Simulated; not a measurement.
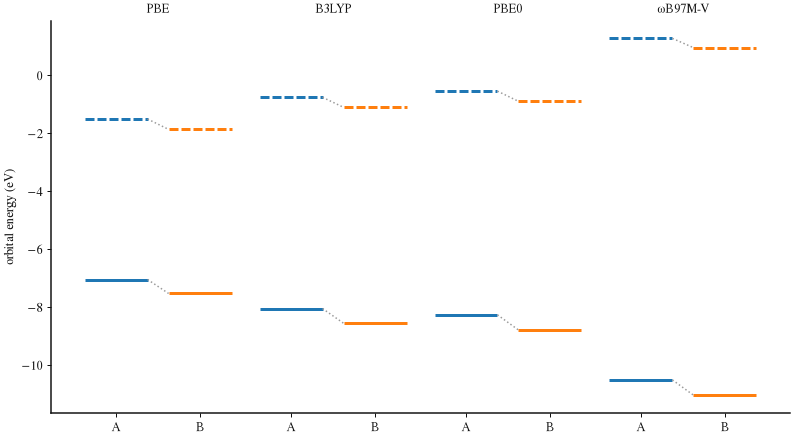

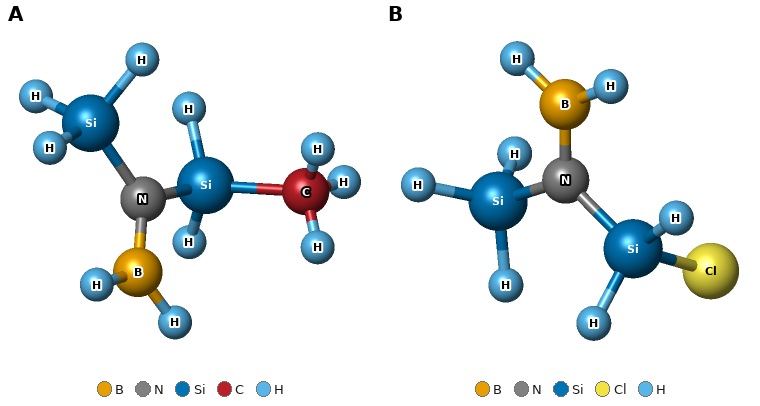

One change: A, CH₁₀BNSi₂ (SMILES BN([SiH3])[SiH2]C), becomes B, BSi₂NH₇Cl (SMILES BN([SiH3])[SiH2]Cl). CH₃ on Si is replaced by Cl. HOMO (solid) and LUMO (dashed) computed in def2-TZVPP at PBE0-D4/def2-TZVP geometries, both minima by their frequencies, gas phase. Empty levels above zero depend strongly on the basis.

**What does the change do to HOMO and LUMO?**

PBE: the HOMO falls by 0.48 eV, the LUMO falls by 0.36 eV, and the separation goes from 5.54 to 5.67 eV. B3LYP: the HOMO falls by 0.51 eV, the LUMO falls by 0.35 eV, and the separation goes from 7.30 to 7.46 eV. PBE0: the HOMO falls by 0.52 eV, the LUMO falls by 0.35 eV, and the separation goes from 7.72 to 7.90 eV. ωB97M-V: the HOMO falls by 0.53 eV, the LUMO falls by 0.32 eV, and the separation goes from 11.79 to 12.00 eV.

**Do the functionals agree on the effect?**

They agree on the direction for both levels; the HOMO shift lies between −0.53 and −0.48 eV and the LUMO shift between −0.36 and −0.32 eV, while the separations themselves differ by up to 6.3 eV between functionals.

Known limits of this run: one conformer of each flexible molecule.
